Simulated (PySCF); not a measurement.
**RhSF: relaxation and vibrations of the singlet**

Aim: relax RhSF as a singlet from a hand-made bent geometry, check by its vibrations whether the end is a minimum, and collect its spectrum and constants.

Computed with PySCF 2.14.0. Level: PBE0, basis Rh def2-TZVP with ECP28, S def2-TZVP, F def2-TZVP, scalar-relativistic core potentials, no spin–orbit coupling, density fitting.

### 1 Where the work starts

3 atoms, charge 0, spin multiplicity 1.

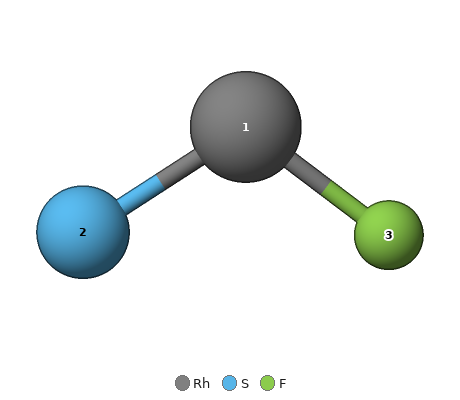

Start geometry, drawn with rhodium grey, sulfur blue, fluorine green; atoms are numbered from 1 in the order of the file.

Z-matrix (Å, degrees; charge 0 multiplicity 1):
```
Rh
S  1 2.0400
F  1 1.8900 2 110.00
```

### 2 Relaxing the singlet from the bent start

One driver script runs all steps and calls PySCF; scf.py shows how it sets up the SCF of each step. The optimiser is the driver's own. Before each start the driver seeks the lowest SCF state from one or more starting densities and follows internal instabilities, so scf.py alone need not reach the same state.

The program finds Cs symmetry in the start, which this walk keeps.

scf.py reads:

```python
from pyscf import gto, scf, dft
mol = gto.M(atom='''
Rh     0.156069     0.000000    -0.376970
S     -1.515031     0.000000     0.793130
F      1.704269     0.000000     0.707130''',
    basis={'Rh': 'def2-TZVP', 'S': 'def2-TZVP', 'F': 'def2-TZVP'},
    ecp={'Rh': 'def2-TZVP'},
    charge=0, spin=0)
mf = dft.RKS(mol, xc='PBE0')
mf.grids.atom_grid = (50, 194)
aux = {'Rh': 'def2-universal-JKFIT', 'S': 'def2-universal-JKFIT', 'F': 'def2-universal-JKFIT'}
mf = mf.density_fit(auxbasis=aux)
mf.kernel()
```

Steps of the walk:

```
step  energy (Eh)  change (kJ/mol)  largest symmetric gradient (Eh/bohr)
   0  -608.357871             0.00                               0.02850
   1  -608.361426            -9.33                               0.01417
   2  -608.366697           -23.17                               0.00838
   3  -608.367743           -25.92                               0.01337
   4  -608.368377           -27.58                               0.00181
   5  -608.368402           -27.65                               0.00061
   6  -608.368404           -27.66                               0.00011
```

The walk ran for 10 s (4 threads, shared host).

Geometry (Å) and forces (eV/Å) at some steps:

```
step 0
Rh   0.156   0.000  -0.377  -0.059   0.000   1.466
S   -1.515   0.000   0.793   0.468   0.000  -0.743
F    1.704   0.000   0.707  -0.408   0.000  -0.722
step 1
Rh   0.157   0.000  -0.311  -0.056   0.000   0.729
S   -1.543   0.000   0.763  -0.032   0.000  -0.361
F    1.731   0.000   0.672   0.087   0.000  -0.367
step 3
Rh   0.154   0.000  -0.001  -0.077   0.000   0.338
S   -1.756   0.000   0.618   0.688   0.000  -0.193
F    1.947   0.000   0.506  -0.611   0.000  -0.145
step 6
Rh   0.154   0.000  -0.018   0.006   0.000   0.002
S   -1.722   0.000   0.626  -0.002   0.000   0.001
F    1.913   0.000   0.516  -0.004   0.000  -0.003
```

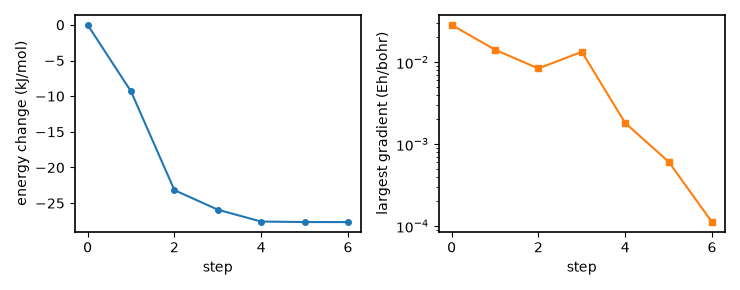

Energy and largest gradient along the walk.

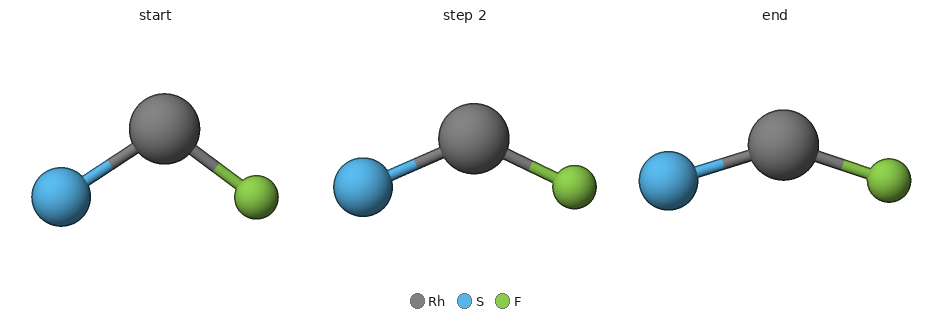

The geometry along the walk, at one scale.

End point (Cs, 6 steps, 27.7 kJ/mol gained): Rh–F 1.838 Å, Rh–S 1.984 Å; F–Rh–S 144.1°.

### 3 Hessian and properties

The point is checked on the finer grid, and tightened if its gradient asks for it. The Hessian and the dipole derivatives come from central differences of analytic gradients, with steps of 0.01 bohr.

scf.py, as its differences from that of step 2:

```diff
@@ -3,3 +3,3 @@
-Rh     0.156069     0.000000    -0.376970
-S     -1.515031     0.000000     0.793130
-F      1.704269     0.000000     0.707130''',
+Rh     0.173044     0.000000    -0.189203
+S     -1.709052     0.000000     0.439567
+F      1.936386     0.000000     0.328794''',
@@ -10 +10 @@
-mf.grids.atom_grid = (50, 194)
+mf.grids.atom_grid = (75, 302)
```

The driver hands on the density of the step before, so the log starts near convergence.

SCF at the final geometry:

```text
init E= -608.368307530563
  HOMO = -0.268308404128271  LUMO = -0.186337529177497  gap/eV = 2.23054
cycle= 1 E= -608.368307520937  delta_E= 9.63e-09  |g|= 0.000215  |ddm|= 0.00015
  HOMO = -0.268276711188518  LUMO = -0.186314293727483  gap/eV = 2.23031
cycle= 2 E= -608.368307289556  delta_E= 2.31e-07  |g|= 0.00105  |ddm|= 0.000704
  HOMO = -0.268303731015561  LUMO = -0.186334530651707  gap/eV = 2.23050
cycle= 3 E= -608.368307531269  delta_E= -2.42e-07  |g|= 1.38e-05  |ddm|= 0.000578
  HOMO = -0.268303332740847  LUMO = -0.18633405976846  gap/eV = 2.23050
cycle= 4 E= -608.368307531323  delta_E= -5.38e-11  |g|= 3.72e-06  |ddm|= 1.08e-05
  HOMO = -0.268303400587733  LUMO = -0.186333968899839  gap/eV = 2.23050
Extra cycle  E= -608.368307531356  delta_E= -3.37e-11  |g|= 9.47e-06  |ddm|= 2.37e-05
converged SCF energy = -608.368307531356
```

The whole step took 28 s.

Geometry: Cs; Rh–F 1.838 Å, Rh–S 1.984 Å; F–Rh–S 145.2°.

Modes, for the most abundant isotopes:

| symmetry | ω (cm⁻¹) | IR (km/mol) | type |
| --- | --- | --- | --- |
| a' | 109 | 6.0 | bend |
| a' | 568 | 8.8 | stretch |
| a' | 657 | 155 | stretch |

Every mode is real; the point is a minimum.

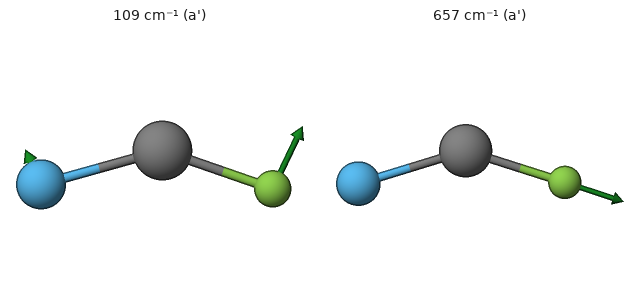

Displacements of 2 of the modes, as arrows (one member where a mode is degenerate).

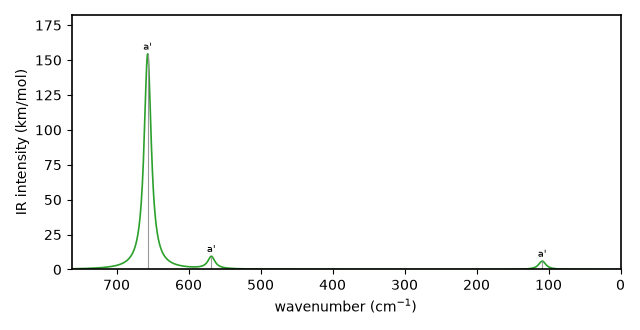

The harmonic infrared spectrum (widths in cm⁻¹). Lines are broadened to a width of 12 cm⁻¹ (Lorentzian).

Constants and moments:

```
Dipole moment                                                   : 2.15 D
Highest occupied level                                          : -7.30 eV
Lowest empty level                                              : -5.07 eV
Rotational constants                                            : 1.617, 0.09964, 0.09385 cm⁻¹
Zero-point energy                                               : 8.0 kJ/mol
Principal polarisabilities                                      : 40.1, 42.0, 77.0 bohr³
Atomisation energy without zero-point energy                    : 628 kJ/mol
Principal traceless quadrupole moments about the centre of mass : -4.43, 1.43, 3.00 D Å
Entropy at 298.15 K and 1 bar                                   : 290.3 J/(mol K)
Heat capacity Cp at 298.15 K                                    : 49.8 J/(mol K)
Enthalpy at 298.15 K above 0 K                                  : 12.61 kJ/mol
Rotational symmetry number                                      : 1
```

Charges (e) and bond orders:

```json
{"atom": "Rh1", "Mulliken": "0.73", "Löwdin": "-0.02", "polar tensor": "0.89", "Mayer order to Rh1": "–"}
{"atom": "S2", "Mulliken": "-0.25", "Löwdin": "0.30", "polar tensor": "-0.22", "Mayer order to Rh1": "2.34"}
{"atom": "F3", "Mulliken": "-0.48", "Löwdin": "-0.27", "polar tensor": "-0.67", "Mayer order to Rh1": "0.73"}
```

Outer orbital energies (eV). occupied: -12.38, -12.19, -10.81, -10.23, -9.89, -8.43, -8.37, -7.30; empty: -5.07, -4.52, -0.47, 0.50.

Mulliken populations on Rh1 (outside its core potential): s 2.62, p 6.12, d 7.52, f 0.01.

### 4 Would spin polarisation lower it?

At the lowest minimum the closed shell is tested against spin polarisation, on the (50, 194) grid. It is unstable: an open-shell solution lies lower. That solution was not followed to a minimum here.

### 5 Summary of results

| quantity | value |
| --- | --- |
| minimum | singlet, Cs (closed shell, unstable towards spin polarisation) |
| geometry | Rh–F 1.838 Å, Rh–S 1.984 Å; F–Rh–S 145.2° |
| wavenumbers (cm⁻¹) | 109 (a'), 568 (a'), 657 (a') |
| dipole moment | 2.15 D |
| highest occupied, lowest empty level | -7.30, -5.07 eV |
| polar-tensor charge of Rh1 | +0.89 e |
| zero-point energy | 8.0 kJ/mol |

In words: The molecule stays Cs, as typed, and the end point is a minimum. The strongest infrared band lies at 657 cm⁻¹ (a', stretch). Only this shape and spin were tried, so other structures or states may lie lower. Spin polarisation would lower this closed shell, so its numbers describe a constrained state.

The search up to here took 45 s.
